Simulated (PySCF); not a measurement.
## Run report: Kr⁺, atomic calculation

- system: Kr⁺, configuration 1s2 2s2 2p6 3s2 3p6 3d10 4s2 4p4 5s1, multiplicity 4.
- method: unrestricted LC-wPBE, ANO-RCC-VTZP, spin-free X2C-1e, Gaussian nucleus (PySCF)

## Input
```python
from pyscf import gto, scf, dft, mp, cc
import basis_set_exchange as bse
mol = gto.M(atom="Kr 0 0 0", charge=1, spin=3, symmetry="D2h",
            basis=gto.basis.parse(bse.get_basis("ANO-RCC-VTZP", elements=["Kr"], fmt="nwchem")),
            nucmod="G")
mf = dft.UKS(mol, xc="LC_WPBE").sfx2c1e()
mf.irrep_nelec = {'Ag': (7, 6), 'B1g': (1, 1), 'B2g': (1, 1), 'B3g': (1, 1), 'B1u': (3, 2), 'B2u': (3, 3), 'B3u': (3, 2)}
mf.kernel()
```

The script is an equivalent of what the driver set up; the driver started from orbitals of its own, so the log can be shorter than this script's would be, and it computed the properties (radii, ⟨L²⟩, response) afterwards. It held the occupations shell by shell, which the script's counts by irreducible representation don't always enforce.

Hardware: 1 CPU thread, shared host.

## Output (extracts)
```
damping factor = 0
level_shift factor = 0
DIIS = <class 'pyscf.scf.diis.CDIIS'>
diis_start_cycle = 1
diis_space = 10
diis_damp = 0
SCF conv_tol = 1e-09
SCF conv_tol_grad = None
number electrons alpha = 19  beta = 16
XC functionals = LC_WPBE
    O. A. Vydrov and G. E. Scuseria.,  J. Chem. Phys. 125, 234109 (2006)
cycle= 1 E= -2788.54204686953  delta_E= -0.0125  |g|= 0.0834  |ddm|= 0.0955
cycle= 2 E= -2788.54310071572  delta_E= -0.00105  |g|= 0.0402  |ddm|= 0.0416
cycle= 3 E= -2788.54351022096  delta_E= -0.00041  |g|= 0.00699  |ddm|= 0.0231
cycle= 4 E= -2788.54387316631  delta_E= -0.000363  |g|= 0.00666  |ddm|= 0.0393
cycle= 5 E= -2788.54408113626  delta_E= -0.000208  |g|= 0.00667  |ddm|= 0.0226
cycle= 6 E= -2788.5431295505  delta_E= 0.000952  |g|= 0.00656  |ddm|= 0.104
cycle= 7 E= -2788.53854212324  delta_E= 0.00459  |g|= 0.0193  |ddm|= 0.551
cycle= 8 E= -2788.53817886717  delta_E= 0.000363  |g|= 0.0238  |ddm|= 0.039
cycle= 9 E= -2788.54580658173  delta_E= -0.00763  |g|= 0.0122  |ddm|= 0.846
cycle= 10 E= -2788.52526065671  delta_E= 0.0205  |g|= 0.114  |ddm|= 1.14
cycle= 11 E= -2788.52764565071  delta_E= -0.00238  |g|= 0.102  |ddm|= 0.0179
cycle= 12 E= -2788.52725622387  delta_E= 0.000389  |g|= 0.104  |ddm|= 0.00326
cycle= 13 E= -2788.53320148216  delta_E= -0.00595  |g|= 0.0622  |ddm|= 0.0616
cycle= 14 E= -2788.53380944098  delta_E= -0.000608  |g|= 0.0533  |ddm|= 0.0663
cycle= 15 E= -2788.54057463639  delta_E= -0.00677  |g|= 0.103  |ddm|= 1.41
cycle= 16 E= -2788.53992414354  delta_E= 0.00065  |g|= 0.107  |ddm|= 0.00544
cycle= 17 E= -2788.53823537105  delta_E= 0.00169  |g|= 0.115  |ddm|= 0.0553
cycle= 18 E= -2788.54056969584  delta_E= -0.00233  |g|= 0.104  |ddm|= 0.0694
cycle= 19 E= -2788.54579352141  delta_E= -0.00522  |g|= 0.0646  |ddm|= 0.0668
cycle= 20 E= -2788.53778951126  delta_E= 0.008  |g|= 0.0279  |ddm|= 1.27
cycle= 21 E= -2788.54337558301  delta_E= -0.00559  |g|= 0.0343  |ddm|= 0.705
cycle= 22 E= -2788.53598146672  delta_E= 0.00739  |g|= 0.00437  |ddm|= 1.07
cycle= 23 E= -2788.54298613506  delta_E= -0.007  |g|= 0.09  |ddm|=  1.4
cycle= 24 E= -2788.54368865518  delta_E= -0.000703  |g|= 0.0844  |ddm|= 0.0259
cycle= 25 E= -2788.54555312056  delta_E= -0.00186  |g|= 0.0735  |ddm|= 0.123
cycle= 26 E= -2788.54464901761  delta_E= 0.000904  |g|= 0.0774  |ddm|= 0.0971
cycle= 27 E= -2788.54482333825  delta_E= -0.000174  |g|= 0.0761  |ddm|= 0.00757
cycle= 28 E= -2788.54583849974  delta_E= -0.00102  |g|= 0.0746  |ddm|= 0.139
cycle= 29 E= -2788.54606259549  delta_E= -0.000224  |g|= 0.0668  |ddm|= 0.0825
cycle= 30 E= -2788.54802518839  delta_E= -0.00196  |g|= 0.0754  |ddm|= 0.268
cycle= 31 E= -2788.54149291701  delta_E= 0.00653  |g|= 0.033  |ddm|= 0.971
cycle= 32 E= -2788.54002910057  delta_E= 0.00146  |g|= 0.0288  |ddm|= 0.194
cycle= 33 E= -2788.54812146423  delta_E= -0.00809  |g|= 0.0219  |ddm|= 0.884
cycle= 34 E= -2788.54859617844  delta_E= -0.000475  |g|= 0.0191  |ddm|= 0.0992
cycle= 35 E= -2788.54899899968  delta_E= -0.000403  |g|= 0.00464  |ddm|= 0.157
cycle= 36 E= -2788.54900288674  delta_E= -3.89e-06  |g|= 0.00139  |ddm|= 0.0276
cycle= 37 E= -2788.54900469546  delta_E= -1.81e-06  |g|= 0.001  |ddm|= 0.0103
cycle= 38 E= -2788.54900690116  delta_E= -2.21e-06  |g|= 0.000766  |ddm|= 0.00641
cycle= 39 E= -2788.54900623038  delta_E= 6.71e-07  |g|= 0.000302  |ddm|= 0.00357
cycle= 40 E= -2788.54900465495  delta_E= 1.58e-06  |g|= 0.000621  |ddm|= 0.00605
cycle= 41 E= -2788.54900453081  delta_E= 1.24e-07  |g|= 0.000115  |ddm|= 0.00367
cycle= 42 E= -2788.54900449286  delta_E= 3.8e-08  |g|= 2.92e-05  |ddm|= 0.00217
cycle= 43 E= -2788.54900449586  delta_E= -3e-09  |g|= 1.78e-06  |ddm|= 0.00053
cycle= 44 E= -2788.54900449587  delta_E= -6.37e-12  |g|= 7.89e-08  |ddm|= 2.44e-05
converged SCF energy = -2788.54900449587  <S^2> = 3.7515569  2S+1 = 4.0007784
```

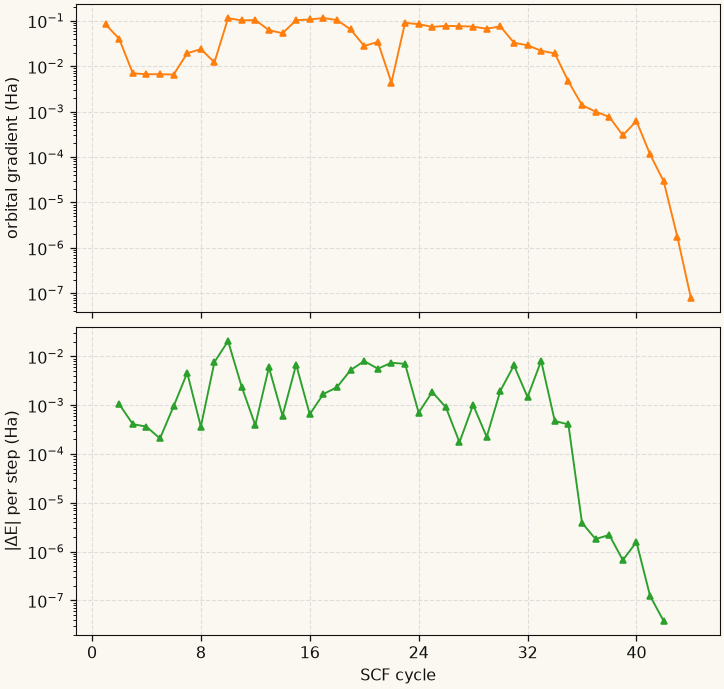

Fig. 1: Convergence: orbital gradient and change of the energy from step to step (the smallest changes aren't drawn) against the SCF cycle. The residual saws up and down around 0.05 from about step 1 to 21 before it settles. It goes from 0.083 to 7.9×10⁻⁸ in 44 steps.

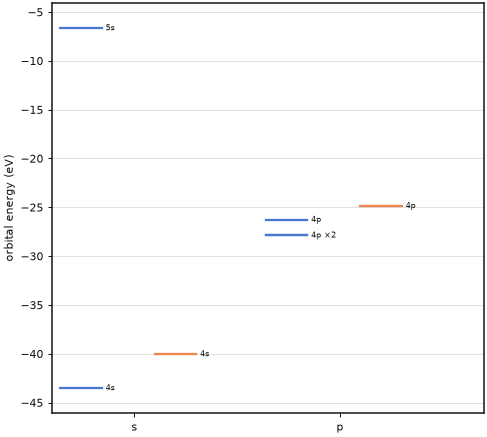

Fig. 2: Orbital energies of the mean field, from the top down to −43.5 eV, by angular momentum, α spin at the left of each column and β at the right; ×n counts the orbitals under one label. Empty levels that the record names by l alone aren't drawn. The highest filled orbital is 5s α at −6.66 eV, the lowest empty one p β at −15.8 eV.

## Results in brief

- outcome: converged
- total energy: −2788.5490 hartree
- ⟨S²⟩: 3.752
- ⟨L²⟩: 4.27
- SCF iterations: 44
- CPU time: 6.6 s (integrals apart)

## Notes

This is not the ground configuration of the species. ⟨L²⟩ departs from that of the intended term, so the determinant mixes terms. Caveats: populations left the configuration by 0.38 electrons.
